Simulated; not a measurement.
# Photoemission of C(111) with SH on 25 % of the top atoms and H on the rest, part 3 of 4

What would XPS and angle-resolved spectra of C(111) with SH on 25 % of the top atoms and H on the rest look like?

DFT, PBE, plane-wave PAW, scalar-relativistic; PAW set soft_1.

So far: Set-up; Relaxing the atoms; Layer-resolved bands, DOS and potential.

## Step 3: Layer-resolved bands, DOS and potential (continued)

The intensity has structure finer than the step of the table below, so its rows give means over 2.5 eV, whole bins alone (the curve runs from -22.3 to 1.42 eV). Peaks (eV: height): S K-beta -3.68: 54.0, -1.18: 99.8; S K-beta, E along x -3.78: 66.0, -1.18: 73.8; S K-beta, E along y -1.18: 202; S K-beta, E along z -3.78: 61.5; S L2,3 -13.38: 99.9, -3.78: 33.1.

Shapes are the site's partial DOS without matrix elements, which overweights lines from ligand s bands. Table of intensity by emission energy less the core level's binding energy, zero at the valence-band maximum; means over each step; 7 of 9 lines; values in % of the unpolarised maximum:

| emission energy less the core level's binding energy (eV) | S K-beta | S K-beta, E along x | S K-beta, E along y | S K-beta, E along z | S L2,3 | C K | C K, E along x |
| --- | --- | --- | --- | --- | --- | --- | --- |
| -20.0 | 0.497 | 0.322 | 0.252 | 0.917 | 2.65 | 3.75 | 3.95 |
| -17.5 | 1.02 | 0.596 | 0.421 | 2.04 | 9.86 | 10.1 | 10.9 |
| -15.0 | 1.60 | 1.43 | 0.832 | 2.52 | 46.8 | 16.1 | 17.5 |
| -12.5 | 2.29 | 2.59 | 1.43 | 2.86 | 64.1 | 22.5 | 23.8 |
| -10.0 | 4.76 | 4.82 | 2.76 | 6.71 | 17.6 | 33.6 | 32.5 |
| -7.5 | 16.0 | 18.9 | 9.65 | 19.6 | 9.68 | 59.0 | 55.3 |
| -5.0 | 39.8 | 53.2 | 25.9 | 40.3 | 19.8 | 90.6 | 86.9 |
| -2.5 | 58.1 | 51.4 | 79.4 | 43.6 | 11.8 | 69.1 | 69.3 |
| 0.0 | 36.0 | 27.2 | 73.1 | 7.76 | 0.953 | 12.8 | 14.4 |

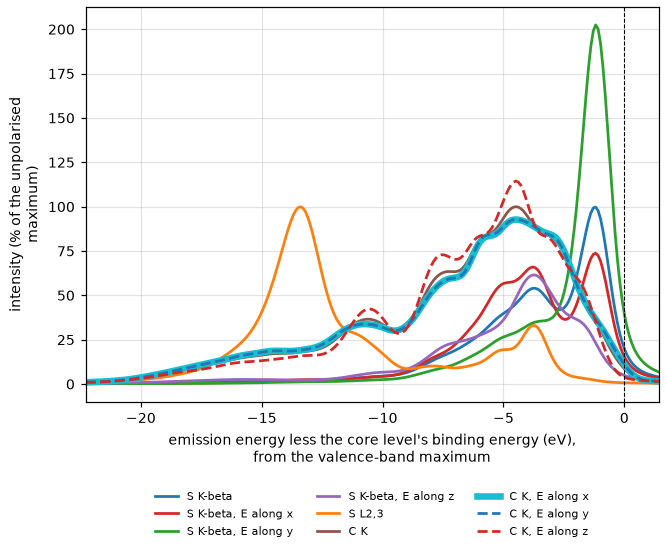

Intensity against emission energy less the core level's binding energy.

Window up to 7.6 eV. Shell moments, by row:

| element | shell | occupied states an atom | centre of occupied part (eV) | rms width of occupied part (eV) | centre up to the window's top (eV) | rms width up to the window's top (eV) |
| --- | --- | --- | --- | --- | --- | --- |
| S | 3s | 1.677 | -11.66 | 3.818 | -9.566 | 6.536 |
| S | 3p | 4.351 | -3.524 | 2.804 | -1.742 | 4.146 |
| H | 1s | 0.8508 | -7.376 | 4.119 | -2.835 | 7.024 |
| C | 2s | 0.9499 | -13.14 | 4.241 | -10.06 | 8.098 |
| C | 2p | 3.074 | -6.916 | 4.236 | -5.33 | 5.878 |

Shapes are the site's partial DOS without matrix elements, which overweights lines from ligand s bands. Emission peaks, by row:

| line | energy (eV) | height (%) |
| --- | --- | --- |
| S K-beta | -3.71 | 54.07 |
| S K-beta | -1.21 | 100 |
| S K-beta, E along x | -3.76 | 66 |
| S K-beta, E along x | -1.21 | 73.83 |
| S K-beta, E along y | -1.16 | 202.6 |
| S K-beta, E along z | -3.76 | 61.56 |
| S L2,3 | -13.41 | 100 |
| S L2,3 | -7.91 | 10.22 |
| S L2,3 | -3.76 | 33.16 |
| C K | -10.61 | 36.6 |
| C K | -4.46 | 100 |
| C K, E along x | -10.76 | 33.85 |
| C K, E along x | -4.51 | 92.76 |
| C K, E along y | -10.76 | 33.86 |
| C K, E along y | -4.46 | 92.8 |
| C K, E along z | -10.56 | 42.34 |
| C K, E along z | -7.51 | 72.92 |
| C K, E along z | -4.46 | 114.4 |

Recipe: projected DOS times atomic cross section and asymmetry factor (linear light, 10° from the polarisation), occupied states only, Fermi edge at 77 K, a Lorentzian width of 0.05 eV growing by 0.08 eV per eV of binding energy, and a resolution of 0.15 eV. Each atom is damped by exp[−depth/(λ cos θ)], θ = 45° from the normal, λ from the universal curve. Curves are cut 10 eV under the photon energy, above any shell that the free atom's threshold puts out of reach, or at the lower edge of the window: 10.4 eV at 21.2 eV, 22.3 eV at 100 eV, 22.3 eV at 250 eV, 22.3 eV at 1486.7 eV and 22.3 eV at 9251.7 eV. Matrix elements of the solid and inelastic losses aren't modelled, nor non-dipole terms, which matter above 3 keV.

How the area divides among the shells (%):

| shell | 21.2 eV | 100 eV | 250 eV | 1486.7 eV | 9251.7 eV |
| --- | --- | --- | --- | --- | --- |
| S 3s | 0.0 | 4.6 | 7.8 | 20.1 | 38.7 |
| S 3p | 5.0 | 10.9 | 15.9 | 9.7 | 2.3 |
| H 1s | 7.9 | 1.9 | 0.8 | 0.2 | 0.1 |
| C 2s | 2.3 | 38.2 | 54.9 | 66.9 | 58.6 |
| C 2p | 84.8 | 44.5 | 20.6 | 3.1 | 0.3 |

Regions along c: top from 12.6 to 18.9 Å, middle from 9.2 to 12.6 Å, bottom from 3.0 to 9.2 Å. The top region's edge passes close to a layer, so the weights are only a guide.

States with weight above 0.08 nearest the zero at K of the zone, within the window kept, -6.6 to 7.4 eV (levels that the program groups as degenerate share a row):

| E (eV) | weight, total | weight, top | weight, middle | weight, bottom |
| --- | --- | --- | --- | --- |
| -5.16 | 0.62 | 0.11 | 0.18 | 0.33 |
| -4.96 | 0.58 | 0.07 | 0.35 | 0.16 |
| -4.90 | 0.54 | 0.03 | 0.30 | 0.21 |
| -4.88 | 0.13 | 0.01 | 0.07 | 0.05 |
| -4.76 | 0.57 | 0.12 | 0.34 | 0.12 |
| -4.48 | 0.75 | 0.25 | 0.26 | 0.24 |
| -3.41 | 0.15 | 0.13 | 0.02 | 0.00 |
| -1.00 | 0.24 | 0.23 | 0.01 | 0.00 |
| 3.88 | 0.21 | 0.19 | 0.02 | 0.00 |
| 4.50 | 0.34 | 0.29 | 0.05 | 0.00 |

States with weight above 0.08 nearest the zero at Γ of the zone, within the window kept, -6.6 to 7.4 eV (levels that the program groups as degenerate share a row):

| E (eV) | weight, total | weight, top | weight, middle | weight, bottom |
| --- | --- | --- | --- | --- |
| -2.00 | 0.98 | 0.09 | 0.73 | 0.16 |
| -1.99 | 1.00 | 0.09 | 0.74 | 0.17 |
| -1.39 | 0.93 | 0.19 | 0.45 | 0.29 |
| -1.39 | 0.24 | 0.10 | 0.07 | 0.07 |
| -1.06 | 1.00 | 0.19 | 0.35 | 0.45 |
| -1.01 | 0.87 | 0.17 | 0.30 | 0.40 |
| -0.01 | 1.00 | 0.11 | 0.54 | 0.35 |
| 0.00 | 0.99 | 0.11 | 0.54 | 0.34 |
| 2.87 | 0.98 | 0.02 | 0.05 | 0.83 |
| 3.42 | 0.64 | 0.60 | 0.00 | 0.01 |

States with weight above 0.08 nearest the zero at M of the zone, within the window kept, -6.6 to 7.4 eV (levels that the program groups as degenerate share a row):

| E (eV) | weight, total | weight, top | weight, middle | weight, bottom |
| --- | --- | --- | --- | --- |
| -4.24 | 0.90 | 0.18 | 0.30 | 0.42 |
| -4.24 | 0.10 | 0.02 | 0.03 | 0.04 |
| -4.05 | 0.20 | 0.18 | 0.02 | 0.00 |
| -3.16 | 0.87 | 0.14 | 0.46 | 0.27 |
| -3.00 | 0.15 | 0.06 | 0.06 | 0.03 |
| -2.94 | 0.88 | 0.10 | 0.49 | 0.29 |
| -2.93 | 0.09 | 0.01 | 0.05 | 0.03 |
| -1.39 | 0.11 | 0.10 | 0.01 | 0.00 |
| 3.42 | 0.17 | 0.14 | 0.03 | 0.00 |
| 3.97 | 0.23 | 0.22 | 0.01 | 0.00 |

The largest force component on a free atom is 0.019 eV/Å, so the atoms are at rest for these settings too.

## Step 4: Z+1 stand-in on atom 6

System of this step: H8C23SN. The cell holds 33 atoms: 8 H, 1 S, 1 N and 23 C. Cell: a = 5.044 Å, b = 5.044 Å, c = 21.804 Å, α = 90.0°, β = 90.0°, γ = 60.0°. It derives from C. Regions: ad, 5 atoms (1 S and 4 H); L1, 4 atoms (1 N and 3 C); L2, 4 atoms (4 C); L3, 4 atoms (4 C); mid, 4 atoms (4 C); rest, 12 atoms (8 C and 4 H). Vacuum lies along c.

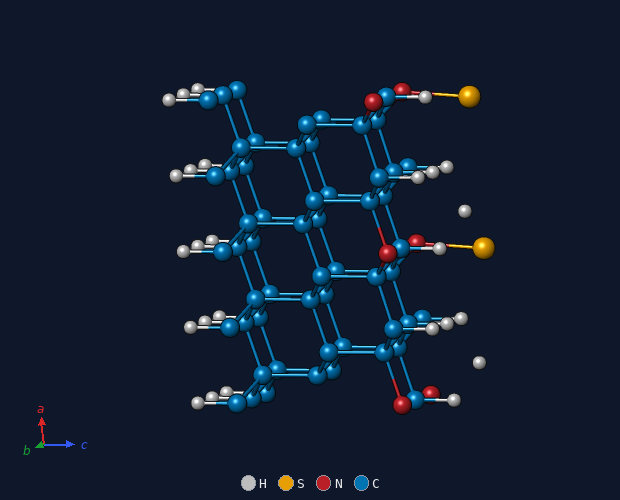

The cell of this step (hydrogen light grey, sulfur orange, nitrogen red, carbon blue). Bonds to atoms that aren't drawn are left out. 2×1×1 cells are drawn. Some periodic images of atoms are drawn too.

An atom with a screened core hole acts much like the next element, so total energies with that element on different sites give core-level shifts.

Contents of input.yaml:

```yaml
crystal:
  lattice:
    - [5.044499777, 0.0, 0.0]
    - [2.5222498885, 4.3686649563, 0.0]
    - [0.0, 0.0, 21.8036689229]
  atoms:
    - { symbol: H, position: [0.2745797135, -0.1379911813, 0.6849435576] }
    - { symbol: S, position: [-0.0276291347, 0.0138362714, 0.6721738952] }
    - { symbol: H, position: [0.5042218203, 0.0019955776, 0.6338932489] }
    - { symbol: H, position: [-5.1129e-06, 0.5000684872, 0.6338404442] }
    - { symbol: H, position: [0.5041434845, 0.4936756431, 0.6338846789] }
    - { symbol: "N", position: [-0.0004531133, 0.0001094114, 0.585238225] }
    - { symbol: C, position: [0.5006104055, 0.0003891305, 0.5833511687] }
    - { symbol: C, position: [0.0004315694, 0.4997584454, 0.5833485165] }
    - { symbol: C, position: [0.5006984086, 0.4988094538, 0.5833422317] }
    - { symbol: C, position: [0.8337808074, 0.3334489674, 0.5613703068] }
    - { symbol: C, position: [0.3333452118, 0.3332577072, 0.5607033913] }
    - { symbol: C, position: [0.8336666062, 0.832656171, 0.561327835] }
    - { symbol: C, position: [0.3338033082, 0.8330161602, 0.5620944641] }
    - { symbol: C, position: [0.8339822487, 0.3319811981, 0.490092941] }
    - { symbol: C, position: [0.3334872832, 0.3332211846, 0.4898604369] }
    - { symbol: C, position: [0.8339763253, 0.8338830501, 0.4900604579] }
    - { symbol: C, position: [0.3318488549, 0.833982606, 0.4903028203] }
    - { symbol: C, position: [0.1666534624, 0.166555964, 0.4664289481] }
    - { symbol: C, position: [0.6667861001, 0.1665537372, 0.4663440176] }
    - { symbol: C, position: [0.166645121, 0.6666789494, 0.4664203085] }
    - { symbol: C, position: [0.6665845564, 0.6666186649, 0.4668082957] }
    - { symbol: C, position: [0.166666667, 0.166666667, 0.395568844] }
    - { symbol: C, position: [0.666666667, 0.166666667, 0.395568844] }
    - { symbol: C, position: [0.166666667, 0.666666667, 0.395568844] }
    - { symbol: C, position: [0.666666667, 0.666666667, 0.395568844] }
    - { symbol: C, position: [0.0, 0.0, 0.371955749] }
    - { symbol: C, position: [0.5, 0.0, 0.371955749] }
    - { symbol: C, position: [0.0, 0.5, 0.371955749] }
    - { symbol: C, position: [0.5, 0.5, 0.371955749] }
    - { symbol: H, position: [0.0, 0.0, 0.321046885] }
    - { symbol: H, position: [0.5, 0.0, 0.321046885] }
    - { symbol: H, position: [0.0, 0.5, 0.321046885] }
    - { symbol: H, position: [0.5, 0.5, 0.321046885] }
kpoints:
  mp_grid: { grid: [6, 6, 1] }
scf:
  occupations: { method: fermi_dirac, width: 0.02 }
  n_extra_bands: 25
hamiltonian:
  xc: pbe
  pseudopotentials: { kind: paw, paw: { folder: soft_1 } }
output:
  forces: true
  write_potential: true
  volumetric_format: []
efield:
  axis: 3
  dipole_correction: true
```

The run is started by

```sh
$ dft run input.yaml --threads 4 --pin off --max-ram 11264MiB --backend cpu --events-out ev --progress --plain --runs-dir out
```

Numbers of over 12 decimals in the logs are rounded to 6 here.

The program printed:

```text
[...]
Crystal: 33 atoms, lattice volume = 480.503 Å³
Basis set: ecut = 420 eV, 9499 PW (Γ), exchange–correlation on 72×72×300 points (8 copies of the dense FFT grid, shifted against one another)
Bands: 81, of which v1, the nominal top of the filled ones, is band 56 counted from 1 (55 counted from 0)
Symmetry: 1 space group operations
[...]
k-points: 20 of 36 (time reversal used)
[...]
SCF iter   1: F=—  HF=-7190.529745 eV  |F-HF|=—  |Δ(HF+E_count)|=         —  Δρ=8.52e-2  dr2=3.11e1  ethr=3.10e-3  p=0.000 e·Å  D=1.25e-6 V/Å  ΔV_dip=-0.00 eV  dr2_dipole=2.18e-2  V_vac-E_F(+/−)=4.61/4.61 eV  ⟨swp⟩=8.8  Hψ=10099  notcnv=0  defer=165
[...]
SCF iter  26: F=-7180.127286 eV  HF=-7180.127286 eV  |F-HF|=2.50e-8  |Δ(HF+E_count)|=   2.76e-8  Δρ=2.84e-6  dr2=5.25e-8  ethr=9.01e-11  p=-0.248 e·Å  D=-9.34e-2 V/Å  ΔV_dip=2.04 eV  dr2_dipole=4.61e-9  V_vac-E_F(+/−)=3.53/1.49 eV  ⟨swp⟩=13.6  Hψ=12635  notcnv=0
WARN: efield: at this solve's end the planar-averaged density reaches 9.37e-5 e/Å³ inside the ramp window [0.9071, 0.0989] (bound 1e-5 e/Å³); the window's nearer edge stands 4.84 Å from this solve's nearest atom along the axis. Its work functions, free energy, forces, stress, dipole, levels and responses can be off, and this figure does not tell by how much. A short vacuum, a low `basis.ecutwfc` or `basis.ecutrho_ratio` and negative occupations (`scf.occupations.method`) can put density there. See the manual's quickstart, § The vacuum guard
SCF 1 converged in 26 iterations: F = -7180.127286 eV  dr2 = 5.25e-8
[...]
SCF converged after 26 iterations
Free energy (F): -7180.127286 eV
[...]
Internal energy: -7180.105955 eV  (E = F + TS)
E sigma→0 (E₀):  -7180.116621 eV
Entropy (-TS):   -0.021332 eV (-0.646 meV/atom)
Fermi energy:    3.747266 eV
Dipole field:    D = -0.093329 V/Å  (p = -0.247829 e·Å, saw-weighted, corrected)
Work function:   Φ+ = 3.5314 eV   Φ− = 1.4951 eV (in doubt: plateau slope 1.2e-2 eV/Å)
[...]
Vacuum region:   at the solve's end the planar-averaged density reaches 9.37e-5 e/Å³ inside the ramp window [0.9071, 0.0989] (bound 1e-5 e/Å³)
[...]
--- Forces (eV/Å), atoms counted from 1 ---
  atom   1  H     -0.05850402     0.03398975    -0.16264314
  atom   2  S     -0.51105118     0.29770016     5.42521946
  atom   3  H      0.00925905     0.00041091    -0.03896611
  atom   4  H     -0.00300012     0.00199119     0.04266222
  atom   5  H      0.00498175    -0.00881638    -0.03806434
  atom   6  N      0.55325855    -0.31898044    -4.04430538
  atom   7  C     -0.02940489     0.50045542     0.67156332
  atom   8  C      0.42581407    -0.24921379     0.56210397
  atom   9  C     -0.45773755    -0.22178723     0.68480953
  atom  10  C      0.02165995     0.06405578    -0.92065283
  atom  11  C      0.00084536     0.00392589    -0.17083967
  atom  12  C     -0.03610088    -0.05353244    -0.90075552
  atom  13  C      0.01979404    -0.01216192    -1.17257225
  atom  14  C     -0.00087992    -0.09706107     0.06784046
  atom  15  C     -0.00564833    -0.00520575    -0.05287444
  atom  16  C      0.07816451     0.05557996     0.08471025
  atom  17  C     -0.01950402     0.01964537     0.09583120
  atom  18  C      0.06754482     0.02866617    -0.03493406
  atom  19  C     -0.06449689     0.03824355    -0.03104142
  atom  20  C      0.01042031    -0.07213866    -0.03322629
  atom  21  C     -0.00724396     0.00778176     0.08313327
  atom  22  C     -0.03611343    -0.04497405    -0.90621927
  atom  23  C      0.03758328    -0.02153631    -0.93916555
  atom  24  C      0.02023678     0.04901580    -0.91024159
  atom  25  C     -0.02188226     0.00633211    -0.85148657
  atom  26  C     -0.00011406     0.00024497     0.71110333
  atom  27  C      0.00021711    -0.01897057     0.76024758
  atom  28  C     -0.01580835     0.00887610     0.78065212
  atom  29  C      0.01674528     0.00913305     0.75766732
  atom  30  H     -0.00005871    -0.00027780     0.11120015
  atom  31  H      0.00029624    -0.00316745     0.12330961
  atom  32  H     -0.00172651     0.00080959     0.12324542
  atom  33  H      0.00244306     0.00097218     0.12312312
  max |Σ_I F_I| component: 4.34e-4 eV/Å
--- Band table (eV; the first three rows and the last of 20) ---
  k-point 0: bands = [... 52 lower, 0.0756, 0.2312, 0.2397, 3.6118, 3.8270, 4.5311, 5.0587, 5.5000, ... 21 higher]
  k-point 1: bands = [... 52 lower, -0.4933, -0.0334, 0.1442, 3.7146, 3.9451, 4.8748, 5.1525, 5.6441, ... 21 higher]
  k-point 2: bands = [... 52 lower, -1.2127, -0.6864, 0.2402, 3.7585, 4.3762, 5.2155, 5.3427, 5.8904, ... 21 higher]
  k-point 19: bands = [... 52 lower, -1.5206, -1.3734, 0.2826, 3.7243, 5.0617, 5.0978, 5.4120, 5.5201, ... 21 higher]
```

Elapsed: 2.2 min, on 4 threads of Intel Xeon at 2.50GHz (Skylake/Cascade Lake), shared host; peak memory 1.4 GiB.

This run has no spin polarisation although its electron count is odd.

This step gave:

```
free energy             : -7180.1273 eV
energy at zero smearing : -7180.1166 eV
smearing term TS        : 0.02133 eV
Fermi energy            : 3.747 eV
```

## Step 5: Z+1 stand-in on atom 9

System of this step: H8C23SN. The cell holds 33 atoms: 8 H, 1 S, 23 C and 1 N. Cell: a = 5.044 Å, b = 5.044 Å, c = 21.804 Å, α = 90.0°, β = 90.0°, γ = 60.0°. It derives from C. Regions: ad, 5 atoms (1 S and 4 H); L1, 4 atoms (3 C and 1 N); L2, 4 atoms (4 C); L3, 4 atoms (4 C); mid, 4 atoms (4 C); rest, 12 atoms (8 C and 4 H). Vacuum lies along c.

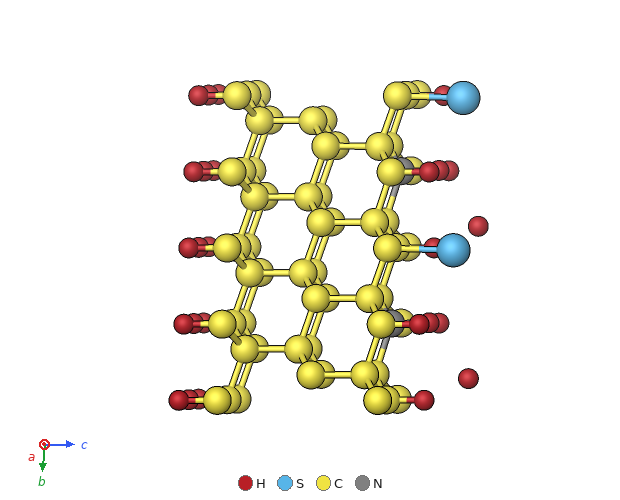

The cell of this step (hydrogen red, sulfur blue, carbon yellow, nitrogen grey). Bonds to atoms that aren't drawn are left out. 1×2×1 cells are drawn. Some periodic images of atoms are drawn too.

The same swap on atom 9.

Edit input.yaml of step 4 so:

```diff
@@ -11,6 +11,6 @@
     - { symbol: H, position: [0.5041434845, 0.4936756431, 0.6338846789] }
-    - { symbol: "N", position: [-0.0004531133, 0.0001094114, 0.585238225] }
+    - { symbol: C, position: [-0.0004531133, 0.0001094114, 0.585238225] }
     - { symbol: C, position: [0.5006104055, 0.0003891305, 0.5833511687] }
     - { symbol: C, position: [0.0004315694, 0.4997584454, 0.5833485165] }
-    - { symbol: C, position: [0.5006984086, 0.4988094538, 0.5833422317] }
+    - { symbol: "N", position: [0.5006984086, 0.4988094538, 0.5833422317] }
     - { symbol: C, position: [0.8337808074, 0.3334489674, 0.5613703068] }
```

The program printed:

```text
[...]
Crystal: 33 atoms, lattice volume = 480.503 Å³
Basis set: ecut = 420 eV, 9499 PW (Γ), exchange–correlation on 72×72×300 points (8 copies of the dense FFT grid, shifted against one another)
Bands: 81, of which v1, the nominal top of the filled ones, is band 56 counted from 1 (55 counted from 0)
Symmetry: 1 space group operations
[...]
k-point 1: bands = [... 52 lower, -0.5536, -0.2848, -0.0631, 4.2063, 4.2790, 4.4462, 4.7825, 5.6984, ... 21 higher]
  k-point 2: bands = [... 52 lower, -1.3229, -0.7349, -0.2520, 4.4011, 4.7702, 4.8607, 5.1564, 5.7786, ... 21 higher]
  k-point 19: bands = [... 52 lower, -1.5628, -1.4290, -0.1630, 3.9191, 4.5302, 5.2746, 5.4483, 5.6745, ... 21 higher]
[key lines of the parts left out:]
SCF converged after 20 iterations
Free energy (F): -7179.756430 eV
Fermi energy:    4.240927 eV
Dipole field:    D = -0.016115 V/Å  (p = -0.042793 e·Å, saw-weighted, corrected)
Work function:   Φ+ = 2.3167 eV   Φ− = 1.9636 eV (in doubt: plateau slope 1.5e-2 eV/Å)
```

It took 1.8 min on 4 threads; peak memory 1.4 GiB; 6.3 min of CPU time.

This step gave:

* free energy: -7179.7564 eV
* energy at zero smearing: -7179.7520 eV
* smearing term TS: 0.008840 eV
* Fermi energy: 4.241 eV

## Step 6: Z+1 stand-in on atom 10

System of this step: H8C23SN. The cell holds 33 atoms: 8 H, 1 S, 23 C and 1 N. Its edges and angles: a = 5.044 Å, b = 5.044 Å, c = 21.804 Å, α = 90.0°, β = 90.0°, γ = 60.0°. It derives from C. Regions: ad, 5 atoms (1 S and 4 H); L1, 4 atoms (4 C); L2, 4 atoms (1 N and 3 C); L3, 4 atoms (4 C); mid, 4 atoms (4 C); rest, 12 atoms (8 C and 4 H). Vacuum lies along c.

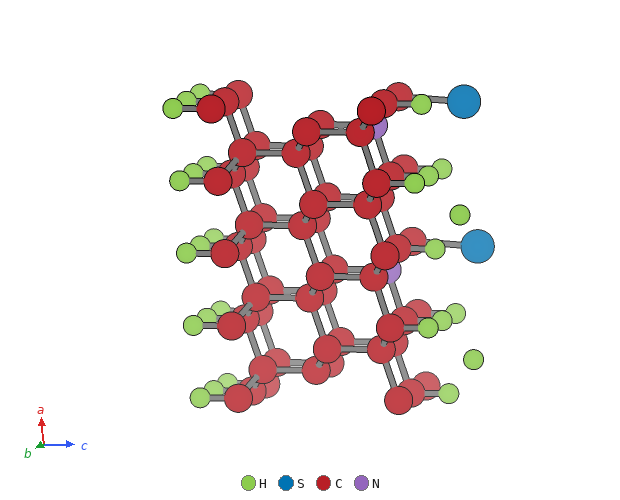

The cell of this step (hydrogen green, sulfur blue, carbon red, nitrogen purple). Bonds to atoms that aren't drawn are left out. 2×1×1 cells are drawn. Some periodic images of atoms are drawn too.

The same swap on atom 10.

Edit input.yaml of step 5 so:

```diff
@@ -14,4 +14,4 @@
     - { symbol: C, position: [0.0004315694, 0.4997584454, 0.5833485165] }
-    - { symbol: "N", position: [0.5006984086, 0.4988094538, 0.5833422317] }
-    - { symbol: C, position: [0.8337808074, 0.3334489674, 0.5613703068] }
+    - { symbol: C, position: [0.5006984086, 0.4988094538, 0.5833422317] }
+    - { symbol: "N", position: [0.8337808074, 0.3334489674, 0.5613703068] }
     - { symbol: C, position: [0.3333452118, 0.3332577072, 0.5607033913] }
```

The program printed:

```text
[...]
Crystal: 33 atoms, lattice volume = 480.503 Å³
Basis set: ecut = 420 eV, 9499 PW (Γ), exchange–correlation on 72×72×300 points (8 copies of the dense FFT grid, shifted against one another)
Bands: 81, of which v1, the nominal top of the filled ones, is band 56 counted from 1 (55 counted from 0)
Symmetry: 1 space group operations
[...]
k-point 1: bands = [... 52 lower, -0.6803, -0.4933, -0.0648, 4.1770, 4.3243, 4.3954, 4.7640, 5.5691, ... 21 higher]
  k-point 2: bands = [... 52 lower, -1.3973, -0.7407, -0.5353, 4.3051, 4.6660, 4.8132, 4.9539, 5.6851, ... 21 higher]
  k-point 19: bands = [... 52 lower, -1.5896, -1.4265, -0.4968, 4.4203, 4.8337, 5.0723, 5.2848, 5.5973, ... 21 higher]
[key lines of the parts left out:]
SCF converged after 17 iterations
Free energy (F): -7179.239751 eV
Fermi energy:    4.327525 eV
Dipole field:    D = -0.005617 V/Å  (p = -0.014916 e·Å, saw-weighted, corrected)
Work function:   Φ+ = 2.2100 eV   Φ− = 2.0867 eV (in doubt: plateau slope 1.6e-2 eV/Å)
```

Elapsed: 97 s, on 4 threads; peak memory 1.4 GiB; 5.8 min of CPU time.

Numbers from this step:

- free energy: -7179.2398 eV
- energy at zero smearing: -7179.2348 eV
- smearing term TS: 0.009877 eV
- Fermi energy: 4.328 eV

(Continued in part 4 of 4.)

[Logs are printed without paths, hosts, clocks, repeated set-up lines and the standing remarks that a program may print on its own settings, such as how far it seeks lower states.]

[Hosts, paths, dates, database ids (printed as entryN), source tags and the programs' standing remarks are cut or masked in the printed files.]

[Maps of the electrostatic potential energy from the program leave out the sawtooth potential of an applied field or a dipole correction, so their vacuum need not be flat; work functions include it.]
